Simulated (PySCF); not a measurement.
Input file:

```
{"job": {"kind": "nmr", "xc": "PBE0", "basis": "pcSseg-1"}, "charge": 0, "multiplicity": 1}
C     -1.581466    -2.054831    -0.417938
C     -1.382662    -0.680184     0.203303
C     -1.988515    -0.579539     1.594864
P      0.439282    -0.420794     0.383707
O      1.160021    -1.323084     1.293091
C      0.979917     1.292728     0.090282
C      2.170321     1.828973     0.841148
C      1.254098     0.285322    -1.080248
C      0.627980     0.573639    -2.420552
H     -1.153038    -2.088508    -1.418584
H     -1.082244    -2.805301     0.193158
H     -2.640412    -2.301105    -0.479917
H     -1.784925     0.099958    -0.446556
H     -3.057412    -0.786253     1.566771
H     -1.508994    -1.301919     2.253681
H     -1.832517     0.416161     2.008624
H      0.232067     2.039396    -0.154701
H      1.852605     2.436652     1.686913
H      2.796689     2.441213     0.192155
H      2.765227     0.998788     1.219724
H      2.301264    -0.003539    -1.144806
H      0.695014    -0.295141    -3.073565
H      1.146045     1.403149    -2.903130
H     -0.420078     0.843982    -2.312938
```

Command:

```sh
OMP_NUM_THREADS=1 python probes_run.py task.json out
```

Geometry: GFN2-xTB.

Level of theory: PBE0/pcSseg-1, SCF density, gas phase, non-relativistic in PySCF 2.14.0.

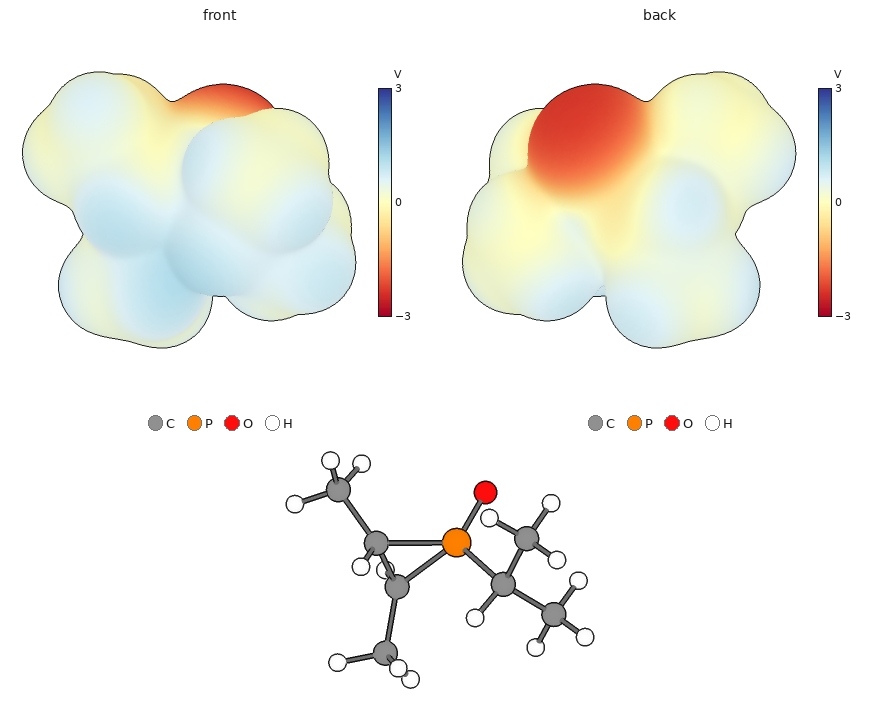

C7H15OP. The electrostatic potential painted on the density surface at 0.002 e/bohr³, seen from the front and from behind; red is negative and blue positive. The bare structure is drawn below in the same view.

Describe the electrostatic potential map.

Answer. The most negative region (about −2.3 V) lies over O5, the most positive (about +1.1 V) over H13 and H24. O5 is a likely acceptor of a hydrogen bond.

What dipole moment does the calculation give?

Answer. Its dipole moment is 3.89 D.

The PBE0/pcSseg-1 NMR shielding run behind this (24 atoms in its input) took 3.4 min (wall time) on one thread (processor not recorded).
